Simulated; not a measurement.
In doubt: masses and optical values from hybrid runs of this build are listed as unsure (in some of the runs), which bears on the screening that GW takes from such a start.

The crystal is PtSe2 (1T monolayer).

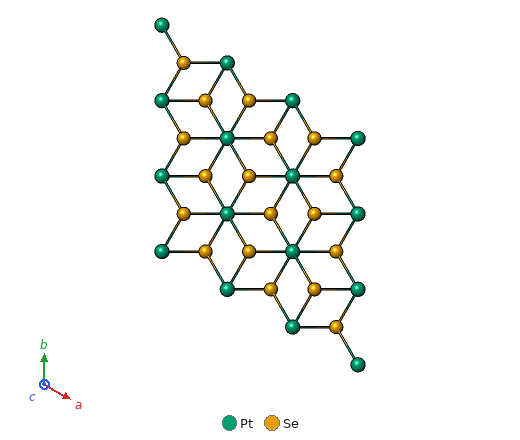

The structure (platinum teal, selenium orange). 3×3×1 cells are drawn. Some periodic images of atoms are drawn too.

The cell holds 3 atoms: 1 Pt and 2 Se. Cell: a = 3.750 Å, b = 3.750 Å, c = 28.400 Å, α = 90.0°, β = 90.0°, γ = 120.0°. Vacuum lies along c.

```
Pt Se
1.0
     3.75049    0.00000    0.00000
    -1.87525    3.24802    0.00000
     0.00000    0.00000   28.40000
Pt Se
1 2
Direct
  0.00000 0.00000 0.50000
  0.33333 0.66667 0.54597
  0.66667 0.33333 0.45403
```

The structure was relaxed with PBE. The runs that relaxed it are not among those shown. Spin-orbit coupling is left out unless a run names it. PAW set soft_2, made with PBE.

Gaps computed with an electronic-structure code without a self-energy: HSE06 1.97 eV, r2SCAN 1.60 eV and PBE0 2.59 eV.

What gap should G0W0 on HSE06 give (6×6×1 mesh, 421 empty bands, screening to 66 eV, default PAW files)?

About 2.88 eV: on its mesh the run moves the gap from 2.23 eV by +0.65 eV. Among the scalar-relativistic levels given, PBE0 is nearest (−0.29 eV). Bands and cutoff are finite, so the gap is not at the basis limit. The miss can reach some tenths of an eV and take either sign; the mesh is an error of its own. The mesh in the plane is coarse for a sheet; gap and any exciton binding can still move on denser ones. The runs have no spin polarisation. For a closed low-spin shell that is the natural state; where a d or f shell is open it is a constraint, and the gap is then not the crystal's own. With d states at the gap, one-shot GW leans hard on its start. The many-body steps are scalar-relativistic: spin-orbit coupling is not in them.

Wall times in the study that this comes from, which may hold more runs than are used here (PtSe2, 3 atoms), all on 1 × NVIDIA H100 80GB HBM3 (shared by up to 6 runs) with 3 threads of AMD EPYC 7R13 (Zen 3), shared host:

| run | level | k-mesh | cutoff | empty bands | screening cutoff | frequencies | wall time |
| --- | --- | --- | --- | --- | --- | --- | --- |
| SCF and bands | HSE06 | 6×6×1 | 420 eV | – | – | – | 38 s |
| SCF and bands | r2SCAN | 9×9×1 | 500 eV | – | – | – | 15 s |
| G0W0 | HSE06 | 6×6×1 | 420 eV | 421 | 66 eV | contour deformation | 89 s |
| SCF and bands | PBE0 | 6×6×1 | 420 eV | – | – | – | 31 s |

[Paths, hosts, dates, memory and timing lines, banners, echoed tables and standing remarks are left out of the program output.]

[Logs are printed without paths, hosts, clocks, repeated set-up lines and the standing remarks that a program may print on its own settings, such as how far it seeks lower states.]

[Runs of the session that timed out or met a known fault of the program may be left out.]

[Cells called generated may have been cut or substituted from an entry of the Crystallography Open Database or the Materials Project.]

[Hosts, paths, dates, database ids (printed as entryN), source tags and the programs' standing remarks are cut or masked in the printed files.]
